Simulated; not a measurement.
# InAs (model cell, started as layered BN type): relaxing the cell for a phonon run

Wanted: the relaxed cell of InAs (model cell, started as layered BN type).

Calculated with an electronic-structure code; DFT r2SCAN, scalar-relativistic, plane waves, PAW; PAW set soft_1.

The structure was built from a prototype and need not be the compound's stable phase.

**1. Starting point**

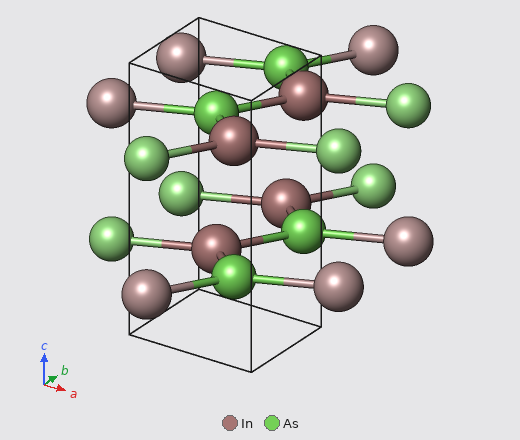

The starting structure, seen slightly off an axis (indium brown, arsenic green). 1×2×1 cells are drawn. Some periodic images of atoms are drawn too.

**2. Probe on a coarse mesh**

A quick single point on a coarse mesh tells whether the cell has a gap and how far it is from rest, which sets the k mesh and smearing that follow.

File input.yaml:

```yaml
crystal:
  lattice:
    - [4.54144, 0.0, 0.0]
    - [-2.27072, 3.933, 0.0]
    - [0.0, 0.0, 6.555]
  atoms:
    - { symbol: In, position: [0.333333, 0.666667, 0.25] }
    - { symbol: In, position: [0.666667, 0.333333, 0.75] }
    - { symbol: As, position: [0.666667, 0.333333, 0.25] }
    - { symbol: As, position: [0.333333, 0.666667, 0.75] }
kpoints:
  mp_grid: { grid: [6, 6, 4] }
hamiltonian:
  xc: r2scan
  pseudopotentials: { kind: paw, paw: { folder: soft_1 } }
scf:
  occupations: { method: gaussian, width: 0.1 }
output:
  forces: true
  stress: true
  eigenvalues: true
```

Started as:

```bash
> dft run input.yaml --threads 4 --pin off --max-ram 10240MiB --backend cpu --events-out ev --progress --plain --runs-dir out
```

Numbers of over 12 decimals in the logs are rounded to 6 here.

Log:

```text
[...]
k-point 0: bands = [... 24 lower, 5.2599, 5.3509, 6.2881, 6.2881, 6.5594, 7.5056, 10.5159, 10.5159, ... 2 higher]
  k-point 1: bands = [... 24 lower, 5.3954, 5.5411, 5.7625, 6.1217, 6.1217, 8.1741, 10.6056, 10.6056, ... 2 higher]
  k-point 2: bands = [... 24 lower, 5.7427, 5.7427, 5.7427, 5.7427, 7.0357, 7.0357, 10.9818, 10.9818, ... 2 higher]
  k-point 20: bands = [... 24 lower, 3.4417, 3.4417, 6.7950, 6.7950, 9.4328, 9.4328, 11.3057, 11.3057, ... 2 higher]
[key lines of the parts left out:]
SCF converged after 8 iterations
Free energy (F): -20953.312411 eV
Fermi energy:    7.141361 eV
P = ⅓ Tr σ = -1.6943 GPa (-16.943 kbar)
```

The job ended after 2.5 s (4 threads of Intel Xeon Platinum 8375C at 2.90GHz (Ice Lake), shared host; peak memory 0.95 GiB; 8.9 s of CPU time).

This step gave:

| Quantity | Value |
| --- | --- |
| pressure | -1.694 GPa |
| volume per atom | 29.27 Å³ |
| gap on the k-mesh | 0 eV |

The coarse mesh shows no gap and a pressure of -1.7 GPa.

**3. Bringing the structure to rest**

The cell and atoms are relaxed, since residual forces and stress would shift the frequencies.

input.yaml, as its differences from that of step 2:

```diff
@@ -11,3 +11,3 @@
 kpoints:
-  mp_grid: { grid: [6, 6, 4] }
+  mp_grid: { grid: [12, 12, 6] }
 hamiltonian:
@@ -21 +21,6 @@
   eigenvalues: true
+relax:
+  adjacent_minimum: "off"
+  f_tol: 0.005
+  max_steps: 80
+  cell: { stress_tol: 0.05 }
```

Log:

```text
[...]
Crystal: 4 atoms, lattice volume = 117.082 Å³
Basis set: ecut = 500 eV, 2981 PW (Γ), exchange–correlation on 144×144×192 points (64 copies of the dense FFT grid, shifted against one another)
Bands: 34, of which v1, the nominal top of the filled ones, is band 28 counted from 1 (27 counted from 0)
Symmetry: 24 space group operations
[...]
k-points: 76 of 864
[...]
SCF iter   7: F=-20953.312476 eV  HF=-20953.312476 eV  |F-HF|=7.54e-8  |Δ(HF+E_count)|=   2.68e-7  Δρ=7.13e-6  dr2=4.57e-8  dr2_τ=1.30e-9  ethr=1.79e-10  ⟨swp⟩=7.3  Hψ=11681  notcnv=0
SCF 1 converged in 7 iterations: F = -20953.312476 eV  dr2 = 4.57e-8
[...]
relax step   1: F+E_penalty+E_count = -20953.31247626 eV  Δ(F+E_penalty+E_count) = +0.000e0 eV  max|allowed force component| = 2.173e-16 eV/Å  Δτ_max = 0.0000 Å  P = -1.700 GPa  Ω = 117.082 Å³  (7 SCF iters, dr2 threshold 1.00e-7 eV, accepted)
Crystal: 4 atoms, lattice volume = 110.229 Å³
Basis set: ecut = 500 eV, 2789 PW (Γ), exchange–correlation on 144×144×192 points (64 copies of the dense FFT grid, shifted against one another)
[...]
SCF iter   6: F=-20953.394504 eV  HF=-20953.394504 eV  |F-HF|=8.89e-9  |Δ(HF+E_count)|=   2.46e-7  Δρ=9.02e-6  dr2=6.20e-8  dr2_τ=2.01e-9  ethr=7.14e-10  ⟨swp⟩=4.6  Hψ=12333  notcnv=0
SCF 2 converged in 6 iterations: F = -20953.394504 eV  dr2 = 6.20e-8
relax step   2: F+E_penalty+E_count = -20953.39450424 eV  Δ(F+E_penalty+E_count) = -8.203e-2 eV  max|allowed force component| = 4.765e-16 eV/Å  Δτ_max = 0.0000 Å  P = +0.628 GPa  Ω = 110.229 Å³  energy of the carried Pulay correction = +5.542e-4 eV  (6 SCF iters, dr2 threshold 4.00e-7 eV, accepted)
Crystal: 4 atoms, lattice volume = 108.928 Å³
Basis set: ecut = 500 eV, 2753 PW (Γ), exchange–correlation on 144×144×192 points (64 copies of the dense FFT grid, shifted against one another)
[...]
SCF iter   5: F=-20953.413053 eV  HF=-20953.413053 eV  |F-HF|=7.86e-8  |Δ(HF+E_count)|=   3.90e-6  Δρ=1.18e-5  dr2=7.82e-8  dr2_τ=3.66e-9  ethr=7.14e-10  ⟨swp⟩=4.9  Hψ=12853  notcnv=0
SCF 3 converged in 5 iterations: F = -20953.413053 eV  dr2 = 7.82e-8
relax step   3: F+E_penalty+E_count = -20953.41305271 eV  Δ(F+E_penalty+E_count) = -1.855e-2 eV  max|allowed force component| = 2.174e-16 eV/Å  Δτ_max = 0.0000 Å  P = +0.958 GPa  Ω = 108.928 Å³  energy of the carried Pulay correction = +6.844e-4 eV  (5 SCF iters, dr2 threshold 4.00e-7 eV, accepted)
[...]
relax step   4: F+E_penalty+E_count = -20953.42281060 eV  Δ(F+E_penalty+E_count) = -9.758e-3 eV  max|allowed force component| = 1.573e-16 eV/Å  Δτ_max = 0.0000 Å  P = -0.245 GPa  Ω = 110.520 Å³  energy of the carried Pulay correction = +5.999e-4 eV  (5 SCF iters, dr2 threshold 4.00e-7 eV, accepted)
[...]
relax step   5: F+E_penalty+E_count = -20953.42441342 eV  Δ(F+E_penalty+E_count) = -1.603e-3 eV  max|allowed force component| = 5.089e-17 eV/Å  Δτ_max = 0.0000 Å  P = -0.054 GPa  Ω = 110.313 Å³  energy of the carried Pulay correction = +6.041e-4 eV  (5 SCF iters, dr2 threshold 4.00e-7 eV, accepted)
[...]
relax step   6: F+E_penalty+E_count = -20953.42444137 eV  Δ(F+E_penalty+E_count) = -2.795e-5 eV  max|allowed force component| = 1.527e-16 eV/Å  Δτ_max = 0.0000 Å  P = +0.003 GPa  Ω = 110.197 Å³  energy of the carried Pulay correction = +6.133e-4 eV  (5 SCF iters, dr2 threshold 8.04e-9 eV, accepted)
Basis set: ecut = 500 eV, 2787 PW (Γ), exchange–correlation on 144×144×180 points (64 copies of the dense FFT grid, shifted against one another)
[...]
SCF iter   6: F=-20953.423998 eV  HF=-20953.423998 eV  |F-HF|=3.64e-12  |Δ(HF+E_count)|=  3.64e-12  Δρ=5.04e-8  dr2=2.02e-12  dr2_τ=6.02e-14  ethr=1.00e-12  ⟨swp⟩=4.0  Hψ=7927  notcnv=0
SCF 7 converged in 6 iterations: F = -20953.423998 eV  dr2 = 2.02e-12
relax step   7: F+E_penalty+E_count = -20953.42399833 eV  Δ(F+E_penalty+E_count) = +4.430e-4 eV  max|allowed force component| = 1.526e-16 eV/Å  Δτ_max = 0.0000 Å  P = +0.001 GPa  Ω = 110.197 Å³  stress off target by 2.65e-3 GPa  SCF on the basis re-selected at this cell (its energy is not comparable with the rows above)  (6 SCF iters)
basis re-selected at this cell: Δ(F+E_penalty+E_count) = +4.430e-4 eV, ΔP = -0.002 GPa vs the last step (what re-selecting the basis moved, of the pressure what is left beyond the Pulay correction that the steps carried, after the strain that the cell walked since its last selection, with what the two solves' SCF thresholds leave and, on support functions, any second-order correction that the steps lacked; it is no measure of the basis error at this ecutwfc). The dense FFT grid was sized anew with the basis: this SCF ran on 36×36×45 points, the steps before it on 36×36×48, so part of this shift can come from that change (see relax.cell in the input reference). [rest of the remark cut]
SCF converged after 6 iterations
Free energy (F): -20953.423998 eV
[...]
Internal energy: -20953.415493 eV  (E = F + TS)
E sigma→0 (E₀):  -20953.419746 eV
Entropy (-TS):   -0.008505 eV (-2.126 meV/atom)
Fermi energy:    7.712934 eV
[...]
--- Stress (GPa, compression-positive) ---
        0.002273       0.000000      -0.000000
        0.000000       0.002273      -0.000000
       -0.000000      -0.000000      -0.002652
  P = ⅓ Tr σ = 0.0006 GPa (0.006 kbar)
--- Band table (eV; the first three rows and the last of 76) ---
  k-point 0: bands = [... 24 lower, 5.6408, 5.6408, 7.2026, 7.2026, 7.5512, 7.9480, 10.9655, 10.9655, ... 2 higher]
  k-point 1: bands = [... 24 lower, 5.7324, 5.8500, 6.5139, 7.0872, 7.0872, 9.1051, 10.9769, 10.9769, ... 2 higher]
  k-point 2: bands = [... 24 lower, 5.9917, 5.9917, 6.7754, 6.7754, 6.8188, 9.7370, 11.1154, 11.1154, ... 2 higher]
  k-point 75: bands = [... 24 lower, 4.1964, 4.1964, 7.8500, 7.8500, 10.6722, 10.6722, 12.1150, 12.1150, ... 2 higher]
--- Relaxed structure (6 steps of the walk, 6 accepted, 1 SCFs on fresh bases) ---
  F+E_penalty+E_count = -20953.42399833 eV   max|allowed force component| = 1.526e-16 eV/Å   (the final SCF, on the basis selected at the relaxed cell)
  cell:  # Å, volume = 110.1968 Å³
    - [4.599509, 0, 0.0]
    - [-2.299754, 3.983291, 0.0]
    - [0.0, 0.0, 6.014721]
  atoms:
    - { symbol: In, position: [0.333333, 0.666667, 0.25] }
    - { symbol: In, position: [0.666667, 0.333333, 0.75] }
    - { symbol: As, position: [0.666667, 0.333333, 0.25] }
    - { symbol: As, position: [0.333333, 0.666667, 0.75] }
```

The job ended after 40 s (4 threads; peak memory 1.1 GiB; 2.6 min of CPU time).

Relaxation path:

| step | energy less that of the first step (eV) | largest force component (eV/Å) | pressure (GPa) | volume (Å³) |
| --- | --- | --- | --- | --- |
| 1 | 0.0000 | 0.0000 | -1.70 | 117.08 |
| 2 | -0.0820 | 0.0000 | 0.63 | 110.23 |
| 3 | -0.1006 | 0.0000 | 0.96 | 108.93 |
| 4 | -0.1103 | 0.0000 | -0.25 | 110.52 |
| 5 | -0.1119 | 0.0000 | -0.05 | 110.31 |
| 6 | -0.1120 | 0.0000 | 0.00 | 110.20 |
| 7* | -0.1115 | 0.0000 | 0.00 | 110.20 |

Relaxation steps marked * repeat the geometry before them on a plane-wave basis chosen anew for their cell, so energy and pressure can jump there.

Forces are held to the 24 operations that the run works with; a distortion that breaks them can't arise in this run.

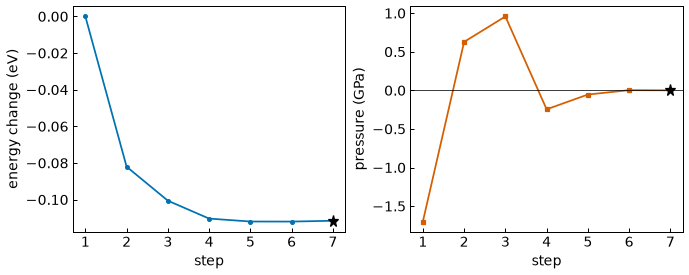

Energy and pressure along the relaxation. Stars mark steps on a basis chosen anew.

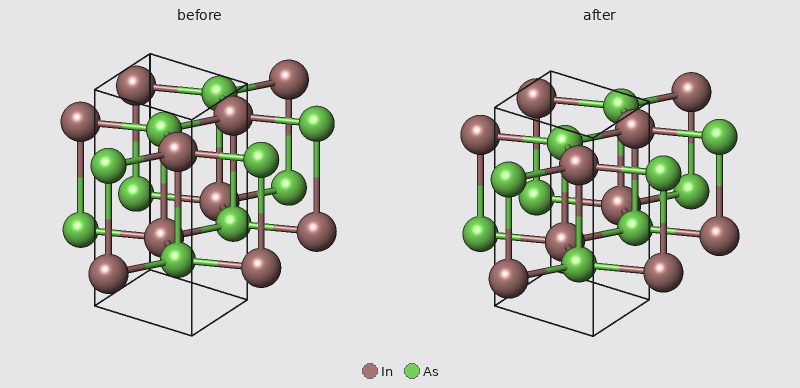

The structure before and after the relaxation, drawn at the same scale.

```csv
"conventional cell, symmetrised",before,after,change
a (Å),4.541,4.600,+1.3 %
b (Å),4.541,4.600,+1.3 %
c (Å),6.555,6.015,-8.2 %
volume (Å³/atom),29.27,27.55,-5.9 %
```

Final coordinates:

```cif
data_structure
_symmetry_space_group_name_H-M 'P 1'
_symmetry_Int_Tables_number 1
_cell_length_a 4.5995
_cell_length_b 4.5995
_cell_length_c 6.0147
_cell_angle_alpha 90.000
_cell_angle_beta 90.000
_cell_angle_gamma 120.000
_cell_volume 110.20
loop_
_atom_site_label
_atom_site_type_symbol
_atom_site_fract_x
_atom_site_fract_y
_atom_site_fract_z
_atom_site_occupancy
In1 In 0.33333 0.66667 0.25000 1
In2 In 0.66667 0.33333 0.75000 1
As3 As 0.66667 0.33333 0.25000 1
As4 As 0.33333 0.66667 0.75000 1
```

Numbers from this step:

| Quantity | Value |
| --- | --- |
| pressure | 6.31e-4 GPa |
| volume per atom | 27.55 Å³ |

In this step the volume went from 29.27 to 27.55 Å³/atom.

**4. Relaxing to small forces for the phonons**

Phonons need a cell at rest on their own settings, so the relaxation is repeated with tight tolerances on forces and stress on the k mesh and occupations of the first response run.

input.yaml, the sections that differ from step 3:

```yaml
crystal:
  lattice:
    - [4.5995085922, 0.0, 0.0]
    - [-2.2997542961, 3.9832912857, 0.0]
    - [0.0, 0.0, 6.014721088]
  atoms:
    - { symbol: In, position: [0.3333333333, 0.6666666667, 0.25] }
    - { symbol: In, position: [0.6666666667, 0.3333333333, 0.75] }
    - { symbol: As, position: [0.6666666667, 0.3333333333, 0.25] }
    - { symbol: As, position: [0.3333333333, 0.6666666667, 0.75] }
scf:
  occupations: { method: methfessel_paxton, width: 0.2 }
relax:
  adjacent_minimum: "off"
  f_tol: 0.001
  max_steps: 60
  cell: { stress_tol: 0.01 }
# kpoints, hamiltonian, output: as in step 3
```

Log:

```text
[...]
Crystal: 4 atoms, lattice volume = 110.197 Å³
Basis set: ecut = 500 eV, 2787 PW (Γ), exchange–correlation on 144×144×180 points (64 copies of the dense FFT grid, shifted against one another)
Bands: 34, of which v1, the nominal top of the filled ones, is band 28 counted from 1 (27 counted from 0)
[... 1 set-up line as in the run before ...]
[...]
k-points: 76 of 864
[...]
--- Relaxed structure (2 steps of the walk, 2 accepted, 1 SCFs on fresh bases) ---
[...]
cell:  # Å, volume = 110.2018 Å³
    - [4.599117, 0, 0]
    - [-2.299558, 3.982952, 0]
    - [0, 0.0, 6.016017]
  atoms:
    - { symbol: In, position: [0.333333, 0.666667, 0.25] }
    - { symbol: In, position: [0.666667, 0.333333, 0.750000] }
    - { symbol: As, position: [0.666667, 0.333333, 0.25] }
    - { symbol: As, position: [0.333333, 0.666667, 0.750000] }
[key lines of the parts left out:]
SCF converged after 5 iterations
Free energy (F): -20953.419388 eV
Fermi energy:    7.709631 eV
P = ⅓ Tr σ = -0.0027 GPa (-0.027 kbar)
```

Elapsed: 17 s, on 4 threads; peak memory 1.1 GiB; 65 s of CPU time.

Little changed from the start: no atom moved by 0.005 Å and no cell edge by 0.1 %.

This step gave:

```yaml
pressure: -0.002660 GPa
```

The forces vanish by symmetry and the pressure is -0.003 GPa, within the tolerances set. The cell now holds 27.55 Å³/atom.

**5. What came out**

```yaml
space_group_after_relaxation_within_0p01_a: P6_3/mmc
lattice_constant_a: 4.599 Å
lattice_constant_b: 4.599 Å
lattice_constant_c: 6.016 Å
volume_per_atom: 27.6 Å³
```

In words: The forces vanish by symmetry and the pressure is -0.003 GPa, within the tolerances set. The cell now holds 27.55 Å³/atom. The relaxation keeps the symmetry of its start, so it says nothing on stability against lower symmetry. The starting cell was built on a prototype and not taken from a measurement, so the phase need not exist.

[Logs are printed without paths, hosts, clocks, repeated set-up lines and the standing remarks that a program may print on its own settings, such as how far it seeks lower states.]

[Hosts, paths, dates, database ids (printed as entryN), source tags and the programs' standing remarks are cut or masked in the printed files.]
